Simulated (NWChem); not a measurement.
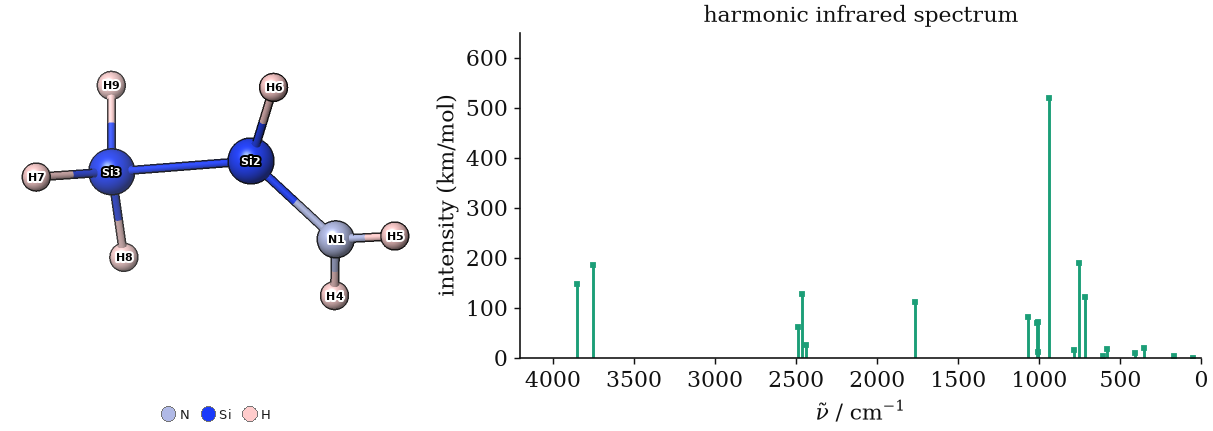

Infrared spectrum of Si₂NH₆⁺. Unscaled harmonic wavenumbers and double-harmonic intensities, HF/6-31G(d) with NWChem, at a geometry relaxed at this level, isolated molecule. Modes within 2 cm⁻¹ of each other count as one line, with their intensities summed.

> Which lines are the most intense?

938.1 cm⁻¹ (520.0 km/mol), 753.5 cm⁻¹ (190.5 km/mol) and 3753.7 cm⁻¹ (185.4 km/mol).

> Which is the highest mode?

3848.9 cm⁻¹ (147.5 km/mol).

> List the modes.

```tsv
cm⁻¹	km/mol
54.9	0.0
170.5	4.2
351.6	19.6
412.1	10.5
582.7	18.2
610.1	3.1
719.0	121.4
753.5	190.5
786.5	15.5
938.1	520.0
1005.3	11.2
1007.9	72.2
1015.3	70.2
1072.1	81.2
1766.7	111.3
2436.6	26.4
2464.0 (×2)	128.2
2490.3	61.1
3753.7	185.4
3848.9	147.5
```

Note: double-zeta basis; Hartree-Fock puts harmonic wavenumbers well above measured bands, often by about a tenth and by far more where static correlation matters.

The NWChem run behind this (9 atoms in its input) took 2.8 min of wall time on one thread of AMD EPYC 9B45 (Zen 5). Launch command: `nwchem calc.nw > calc.out`. The host was shared with other jobs.
